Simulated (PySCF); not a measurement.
C$_{3}$H$_{7}$GeNSi

```xyz
13

C     2.7338   -0.1434   -0.6661
N     2.5865    0.9137   -0.0152
Ge    1.0794    1.6053    0.7559
C    -0.4811    0.5367    0.5133
C    -1.4094   -0.2137    0.3035
Si   -2.8602   -1.3266    0.0106
H     1.9394   -0.8645   -0.8885
H     3.7193   -0.3936   -1.0554
H     1.4158    1.7413    2.2075
H     0.9116    2.9524    0.1273
H    -3.4412   -1.6695    1.3100
H    -3.8234   -0.6087   -0.8267
H    -2.3750   -2.5291   -0.6725
```

Geometry: GFN2-xTB.

Level of theory: B3LYP/def2-SVPD, SCF density, gas phase in PySCF 2.14.0.

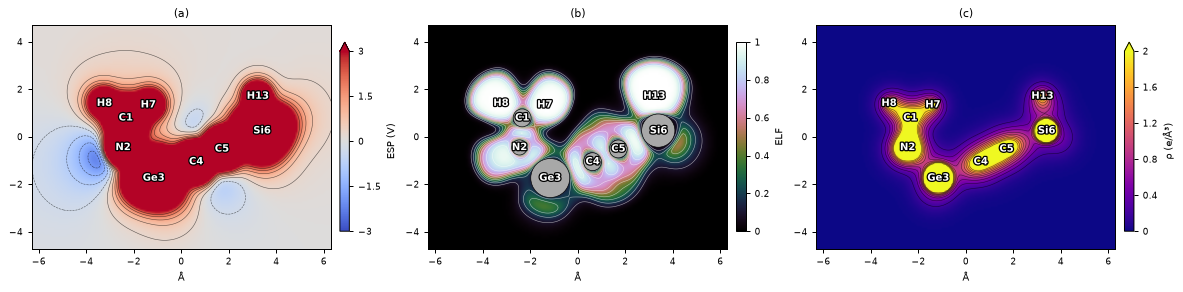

Figure 1. (a) electrostatic potential; (b) ELF; (c) electron density on the plane of atoms N2, C1 and H7. Grey discs cover the atomic cores in the ELF map.

Q: Interpret the plot.

A: The plane passes through C, N, Ge, Si and H nuclei. C–C (1.21 Å): the density is about 2.8 e/Å³ at the midpoint; the ELF peaks at about 0.85 between the atoms (a multiple bond). C–N (1.25 Å): ρ at the midpoint is about 2.9 e/Å³; the ELF peaks at about 0.90 between the atoms (a multiple bond). Ge–N (1.83 Å): ρ at the midpoint is about 0.98 e/Å³; the ELF peaks at about 0.90 in the valence shell of N, 0.6 Å from its nucleus, and is about 0.50 at the midpoint. C–Si (1.85 Å): ρ is about 0.93 e/Å³ halfway; the ELF peaks at about 0.95 between the atoms; a shared electron pair. C–Ge (1.91 Å): ρ is about 0.9 e/Å³ halfway; the ELF peaks at about 0.95 in the valence shell of C, 0.7 Å from its nucleus, and is about 0.65 at the midpoint. The ELF also peaks beside N2, away from the bonds: lone-pair regions. In this plane, outside the dense part of the molecule, the potential is most negative (−2.2 V) near N2.

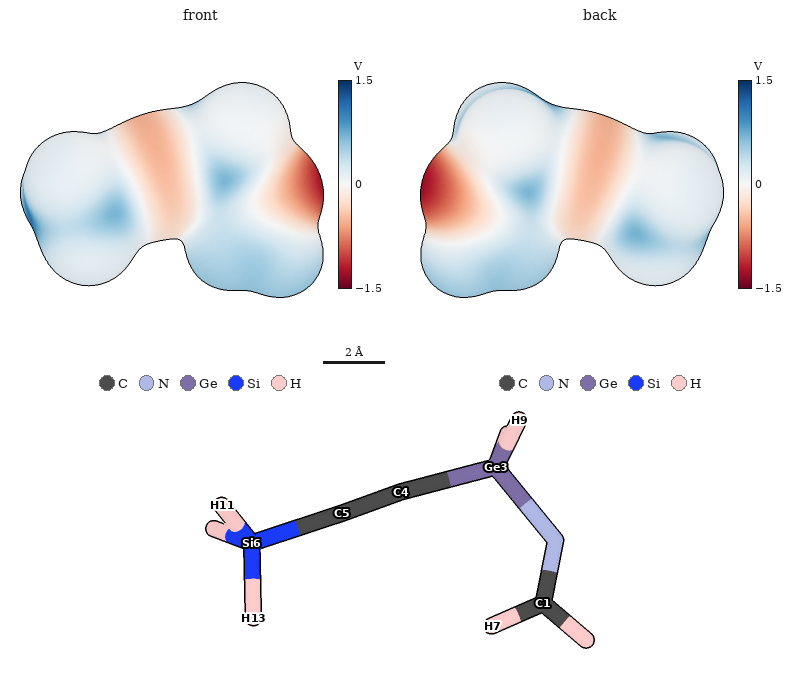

Figure 2. The molecular electrostatic potential painted on the density surface at 0.001 e/bohr³, seen from the front and from behind; red is negative and blue positive. The bare structure is drawn below in the same view.

Q: Where is the surface potential most negative and most positive?

A: The most negative region (about −1.3 V, or −30 kcal/mol for a unit charge) lies over N2, the most positive (about +1.0 V, or +23 kcal/mol for a unit charge) over Si6. N2 is a likely acceptor of a hydrogen bond.

Q: How polar is the molecule by this calculation?

A: Its dipole moment is 1.45 D.

The TDDFT B3LYP/def2-SVPD run behind this (13 atoms in its input) took 69 s on one thread of Arm Neoverse N1, with a peak memory of 0.85 GiB. The host was shared with other jobs, which can slow a run.
